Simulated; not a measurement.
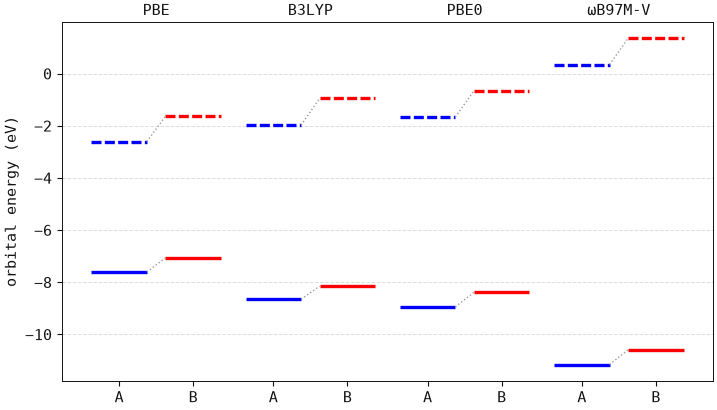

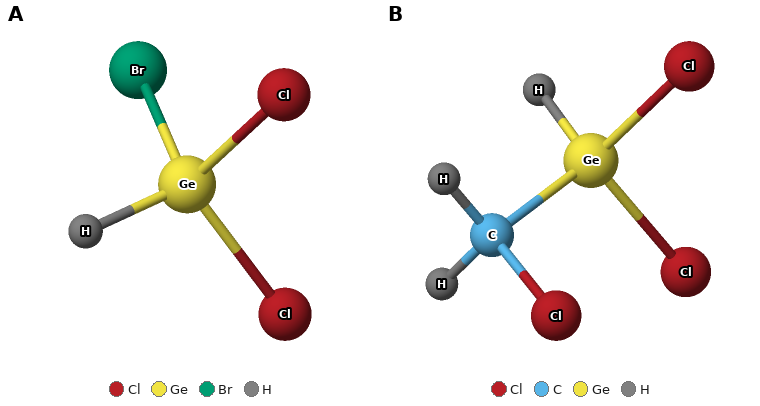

One change: A, GeHBrCl₂ (SMILES [Cl][GeH]([Cl])[Br]), becomes B, CH₃Cl₃Ge (SMILES Cl[CH2][GeH]([Cl])[Cl]). Br on Ge is replaced by CH₂Cl (bound through C). HOMO (solid) and LUMO (dashed) computed in def2-TZVPP at PBE0-D4/def2-TZVP geometries, both minima by their frequencies, gas phase. Empty levels above zero depend strongly on the basis.

Question: What does the change do to HOMO and LUMO?

Answer: PBE: the HOMO rises by 0.54 eV, the LUMO rises by 0.97 eV, and the separation goes from 5.00 to 5.43 eV. B3LYP: the HOMO rises by 0.50 eV, the LUMO rises by 1.03 eV, and the separation goes from 6.67 to 7.20 eV. PBE0: the HOMO rises by 0.55 eV, the LUMO rises by 1.00 eV, and the separation goes from 7.28 to 7.73 eV. ωB97M-V: the HOMO rises by 0.56 eV, the LUMO rises by 1.01 eV, and the separation goes from 11.50 to 11.95 eV.

Question: Do the functionals agree on the effect?

Answer: They agree on the direction for both levels; the HOMO shift lies between 0.50 and 0.56 eV and the LUMO shift between 0.97 and 1.03 eV, while the separations themselves differ by up to 6.5 eV between functionals.

Caveats: one conformer of each flexible molecule.
